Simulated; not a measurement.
## CH5BFGaO: single-point calculation

The run: single-point calculation of CH5BFGaO. Method and program: RKS HSE06-d3bjatm/LANL2DZ.

The geometry comes from this level: PBE0-D4/def2-TZVP.

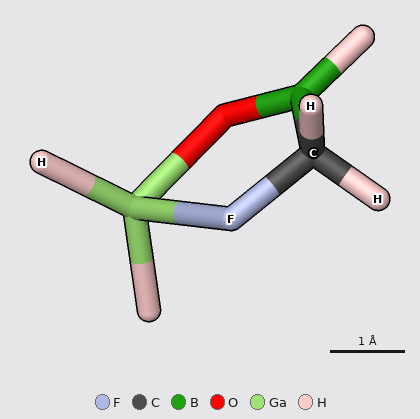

*The input geometry (stick view, seen at a tilt). Sticks mark near contacts.*

### Input
```yaml
crystal:
  periodic: [false, false, false]
  atoms:
    - {symbol: F, position_ang: [0.049260, 0.952341, 0.907536]}
    - {symbol: C, position_ang: [0.455179, -0.414261, 1.132078]}
    - {symbol: B, position_ang: [0.237665, -1.236195, -0.213545]}
    - {symbol: O, position_ang: [-0.246963, -0.598029, -1.264283]}
    - {symbol: Ga, position_ang: [-0.653218, 1.206379, -1.141714]}
    - {symbol: H, position_ang: [-0.151081, -0.764994, 1.970876]}
    - {symbol: H, position_ang: [1.497092, -0.359874, 1.457062]}
    - {symbol: H, position_ang: [0.520330, -2.407001, -0.231813]}
    - {symbol: H, position_ang: [-2.166487, 1.487458, -0.898157]}
    - {symbol: H, position_ang: [0.458233, 2.134166, -1.718059]}
basis:
  gaussian: {orbitals: LANL2DZ}
hamiltonian: {xc: {name: HSE06}, dispersion: d3bjatm}
```

Machine: 4 threads of Intel Xeon, 15 GiB of memory available, shared host.

Command:
```bash
dft run in.yaml --threads 4 --pin off --events-out ev --progress --plain --max-ram 10444MiB
```

### The program's output
```
Error: [file] can't be read: No such file or directory (os error 2)
```

### Outcome

| quantity | value |
| --- | --- |
| outcome | refused by the program |

### Diagnosis

This input holds a deliberate fault: basis. The program refused the input: “[file] can't be read: No such file or directory (os error 2)”

Time and hardware: the run behind this (10 atoms in its input) lasted 0.05 s of wall time on 4 threads of Intel Xeon 6975P-C. The machine was shared, and the program was a development build.
